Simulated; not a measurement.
**Run report: BSiH$_{5}$S$_{2}$, geometry relaxation (part 2 of 2)**

Continued. System: BSiH$_{5}$S$_{2}$, SMILES [SiH3]BSS. Method: RKS PBE-D4/def2-SVP. The geometry: force-field start.

Geometry of the input (Å):
```
Si 0.4520  0.5375  -1.3804
B  -0.2545  -0.7390  -0.1300
S  0.7304  -1.1572  1.3846
S  -0.1299  0.3530  2.5529
H  -0.5610  0.7237  -2.5078
H  0.5704  1.8870  -0.7056
H  1.7254  0.1436  -1.9267
H  -1.2453  -1.2583  -0.3271
H  -1.1990  -0.5367  3.0230
```

```
mean field -30281.34552255 eV, -1112.8189225204 hartree, gradient 9.0e-6 eV, S^2 0.000000; 1 other end points of the search recorded, 0 dependent functions left out
the calculation of the forces begins
reference -30281.34555622 eV, -1112.8189237580 hartree; 28, 28 occupied and 65, 65 virtual orbitals, 1050 factors
Total energy: -30281.60327462 eV, -1112.8283947345 hartree
Atom 0 at     0.398228     0.600124    -1.264682 Å, force     0.003144    -0.002700     0.001018 eV/Å
Atom 1 at    -0.170673    -0.666471     0.203818 Å, force    -0.003260    -0.001327     0.000323 eV/Å
Atom 2 at     1.104846    -0.979674     1.604572 Å, force    -0.001720     0.002290     0.001003 eV/Å
Atom 3 at    -0.531114     0.295644     1.924535 Å, force     0.006553     0.003021     0.005395 eV/Å
Atom 4 at    -0.748760     1.093673    -2.114560 Å, force    -0.001576     0.000791     0.000780 eV/Å
Atom 5 at     1.089515     1.815529    -0.690606 Å, force     0.000198    -0.000512    -0.002514 eV/Å
Atom 6 at     1.379588    -0.074676    -2.192619 Å, force    -0.002256     0.001957     0.001485 eV/Å
Atom 7 at    -0.998223    -1.544210     0.040500 Å, force     0.001469    -0.002207    -0.002204 eV/Å
Atom 8 at    -1.434906    -0.586338     2.471941 Å, force    -0.002552    -0.001313    -0.005286 eV/Å
Dipole moment:    -0.356470    -0.041276     0.523429 e Å
```

Trajectory as extended XYZ (Å, eV, eV/Å), 11 frames, from step=1 to step=11
```
9
Properties=species:S:1:pos:R:3:forces:R:3 step=1 energy=-30280.51054
Si    0.4520    0.5375   -1.3804   -1.1636   1.5194  -0.7420
B    -0.2545   -0.7390   -0.1300    1.0911   0.4591   1.1660
S     0.7304   -1.1572    1.3846    0.9665  -0.5493   0.3348
S    -0.1299    0.3530    2.5529   -1.6646  -1.3916   0.1559
H    -0.5610    0.7237   -2.5078    0.3257   0.0376   0.0434
H     0.5704    1.8870   -0.7056    0.1445  -0.0477  -0.0042
H     1.7254    0.1436   -1.9267    1.1780  -0.3222  -0.4624
H    -1.2453   -1.2583   -0.3271   -1.9854  -1.1171  -0.1326
H    -1.1990   -0.5367    3.0230    1.1078   1.4119  -0.3589
9
Properties=species:S:1:pos:R:3:forces:R:3 step=2 energy=-30281.02604
Si    0.4085    0.5763   -1.3900   -0.2743   0.6412  -0.2055
B    -0.2493   -0.7171   -0.0399    0.2662  -0.0299   0.6119
S     0.8920   -1.2593    1.3567   -0.0717  -0.0411   0.3036
S    -0.1757    0.2293    2.4221   -0.6276  -0.3398  -0.3215
H    -0.5312    0.7588   -2.5668    0.0836  -0.0031   0.1217
H     0.5854    1.9201   -0.7203    0.0372   0.0133  -0.0690
H     1.7341    0.1719   -1.9247    0.3822  -0.1408  -0.1301
H    -1.2883   -1.2923   -0.1662   -0.5564  -0.2098   0.2249
H    -1.2870   -0.4340    3.0118    0.7608   0.1099  -0.5360
9
Properties=species:S:1:pos:R:3:forces:R:3 step=3 energy=-30281.30329
Si    0.3899    0.6010   -1.3554    0.2042   0.0290   0.0539
B    -0.2476   -0.7135    0.0497   -0.3763   0.0981   0.6187
S     0.9637   -1.3415    1.3686   -0.2661   0.1934   0.1794
S    -0.2073    0.2207    2.2266   -0.1042  -0.3844  -0.5987
H    -0.5258    0.7633   -2.5455   -0.0401  -0.0080   0.0936
H     0.5883    1.9571   -0.7213   -0.0021   0.0325  -0.0502
H     1.7412    0.1812   -1.8945   -0.0625  -0.0050   0.0238
H    -1.3401   -1.2755    0.0059    0.2260   0.0790   0.0644
H    -1.2737   -0.4392    2.8487    0.4211  -0.0347  -0.3849
9
Properties=species:S:1:pos:R:3:forces:R:3 step=4 energy=-30281.50943
Si    0.3875    0.6083   -1.3059    0.1974  -0.2045   0.1208
B    -0.2741   -0.6589    0.1680   -0.6205   0.0045  -0.0616
S     0.9982   -1.3942    1.3669   -0.1190   0.2929   0.2994
S    -0.2315    0.2187    2.0374    0.2493  -0.3543  -0.2366
H    -0.5312    0.7507   -2.4955   -0.0708  -0.0081   0.0837
H     0.5944    1.9845   -0.7228    0.0241   0.0798  -0.0302
H     1.7355    0.1736   -1.8659   -0.1916   0.0204   0.1146
H    -1.3498   -1.2699    0.0985    0.3896   0.1828  -0.0635
H    -1.2405   -0.4592    2.7022    0.1414  -0.0135  -0.2265
9
Properties=species:S:1:pos:R:3:forces:R:3 step=5 energy=-30281.55046
Si    0.3889    0.6148   -1.2559   -0.0251  -0.1636  -0.0107
B    -0.2859   -0.6548    0.1901    0.4013   0.2489   0.0559
S     1.0546   -1.3014    1.4332   -0.0889  -0.0998  -0.2006
S    -0.2377    0.2290    2.0003   -0.2851   0.0769  -0.0410
H    -0.6235    0.8012   -2.3583   -0.0128   0.0365  -0.0282
H     0.7196    1.9949   -0.7307    0.0011  -0.0512   0.0602
H     1.6518    0.0855   -1.8919   -0.0216   0.0017  -0.0218
H    -1.2849   -1.3370    0.0680   -0.0014  -0.0299   0.0637
H    -1.2944   -0.4785    2.5282    0.0325  -0.0196   0.1225
9
Properties=species:S:1:pos:R:3:forces:R:3 step=6 energy=-30281.56550
Si    0.4026    0.5936   -1.2934   -0.0369   0.3207   0.1777
B    -0.2373   -0.5846    0.2183   -0.0430  -0.3193  -0.1811
S     1.0726   -1.1495    1.4975    0.0796  -0.0088   0.0496
S    -0.4044    0.2410    2.0287    0.0008   0.0544  -0.0389
H    -0.6785    0.9066   -2.3030    0.0302  -0.0120   0.0212
H     0.8781    1.9160   -0.7271    0.0467  -0.0015  -0.0955
H     1.5657   -0.0080   -2.0463   -0.0494  -0.0515   0.0498
H    -1.1630   -1.3540    0.0377   -0.0277  -0.0465   0.0797
H    -1.3472   -0.6076    2.5705   -0.0003   0.0645  -0.0626
9
Properties=species:S:1:pos:R:3:forces:R:3 step=7 energy=-30281.58596
Si    0.3937    0.6125   -1.2711   -0.0030   0.0780   0.0025
B    -0.2302   -0.6223    0.2047   -0.0936  -0.0767  -0.0832
S     1.0784   -1.1648    1.4902    0.0401   0.0323   0.0869
S    -0.3895    0.2492    1.9991   -0.0216  -0.0311   0.0113
H    -0.6820    0.9162   -2.2900    0.0247   0.0121   0.0397
H     0.8866    1.9392   -0.7302    0.0001  -0.0540  -0.0110
H     1.5483   -0.0120   -2.0171   -0.0131  -0.0017  -0.0076
H    -1.1606   -1.3940    0.0511    0.0110  -0.0015  -0.0032
H    -1.3561   -0.5703    2.5461    0.0554   0.0426  -0.0354
9
Properties=species:S:1:pos:R:3:forces:R:3 step=8 energy=-30281.60049
Si    0.3997    0.6066   -1.2650   -0.0399   0.0043   0.0148
B    -0.1926   -0.6555    0.2023   -0.0335  -0.0355   0.0033
S     1.0975   -1.0350    1.5741    0.0153  -0.0112  -0.0120
S    -0.4915    0.2805    1.9510    0.0103   0.0451  -0.0259
H    -0.7303    1.0426   -2.1664   -0.0064   0.0004  -0.0115
H     1.0327    1.8643   -0.7155    0.0060  -0.0220   0.0361
H     1.4345   -0.0604   -2.1360    0.0096  -0.0155  -0.0218
H    -1.0541   -1.5055    0.0356    0.0704   0.0591   0.0140
H    -1.4073   -0.5839    2.5027   -0.0317  -0.0247   0.0030
9
Properties=species:S:1:pos:R:3:forces:R:3 step=9 energy=-30281.60294
Si    0.3958    0.6015   -1.2645    0.0137   0.0006   0.0087
B    -0.1701   -0.6642    0.2071   -0.0061   0.0147  -0.0346
S     1.1069   -0.9904    1.6016   -0.0169   0.0076   0.0183
S    -0.5220    0.2919    1.9330   -0.0021   0.0000  -0.0064
H    -0.7489    1.0884   -2.1223    0.0024  -0.0075   0.0112
H     1.0827    1.8222   -0.6964   -0.0014   0.0001   0.0016
H     1.3839   -0.0742   -2.1843   -0.0030  -0.0004  -0.0068
H    -0.9998   -1.5386    0.0388   -0.0098  -0.0063   0.0102
H    -1.4400   -0.5830    2.4700    0.0232  -0.0087  -0.0022
9
Properties=species:S:1:pos:R:3:forces:R:3 step=10 energy=-30281.60183 accepted=F
Si    0.4004    0.6009   -1.2660   -0.0022   0.0076  -0.0011
B    -0.1728   -0.6635    0.2025   -0.0006  -0.0206   0.0366
S     1.0953   -0.9737    1.6117    0.0587   0.0115  -0.0406
S    -0.5436    0.2995    1.9213   -0.0085  -0.0490   0.0326
H    -0.7470    1.0969   -2.1139    0.0001   0.0008  -0.0004
H     1.0974    1.8153   -0.6966   -0.0025  -0.0032   0.0013
H     1.3775   -0.0781   -2.1952   -0.0016  -0.0021   0.0025
H    -0.9980   -1.5429    0.0369    0.0006  -0.0002  -0.0086
H    -1.4207   -0.6009    2.4822   -0.0440   0.0552  -0.0223
9
Properties=species:S:1:pos:R:3:forces:R:3 step=11 energy=-30281.60324
Si    0.3982    0.6001   -1.2647    0.0031  -0.0027   0.0010
B    -0.1707   -0.6665    0.2038   -0.0033  -0.0013   0.0003
S     1.1048   -0.9797    1.6046   -0.0017   0.0023   0.0010
S    -0.5311    0.2956    1.9245    0.0066   0.0030   0.0054
H    -0.7488    1.0937   -2.1146   -0.0016   0.0008   0.0008
H     1.0895    1.8155   -0.6906    0.0002  -0.0005  -0.0025
H     1.3796   -0.0747   -2.1926   -0.0023   0.0020   0.0015
H    -0.9982   -1.5442    0.0405    0.0015  -0.0022  -0.0022
H    -1.4349   -0.5863    2.4719   -0.0026  -0.0013  -0.0053
```

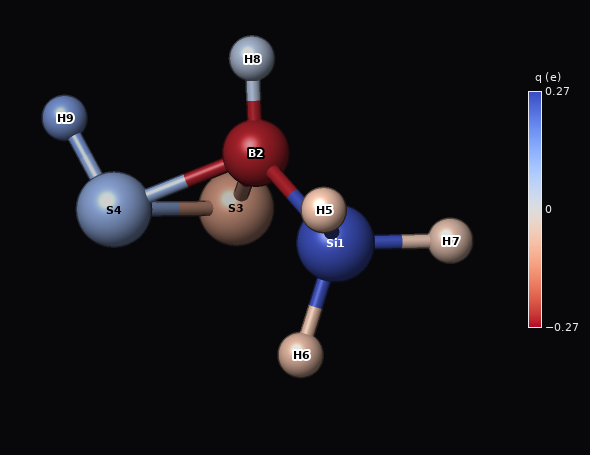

Mulliken charges, as the colour of each atom (ball-and-stick view, seen at a tilt; atoms are numbered from 1 in the order of the input). By element: Si +0.26, B −0.25, S −0.10 to +0.10 and H −0.07 to +0.13 e.

Results in brief

- outcome: converged
- total energy: −30281.6033 eV
- mean-field energy: −30281.3456 eV
- dispersion energy: −0.2577 eV
- SCF solution under orbital rotations: stable
- largest force (length of the vector) at the end: 0.009 eV/Å
- dipole moment: 3.05 D
- hardware: 2 threads of Arm Neoverse N1, 23 GiB of memory available, shared host
- wall time: 33 s (CPU time 62 s)
- peak memory: 0.13 GiB
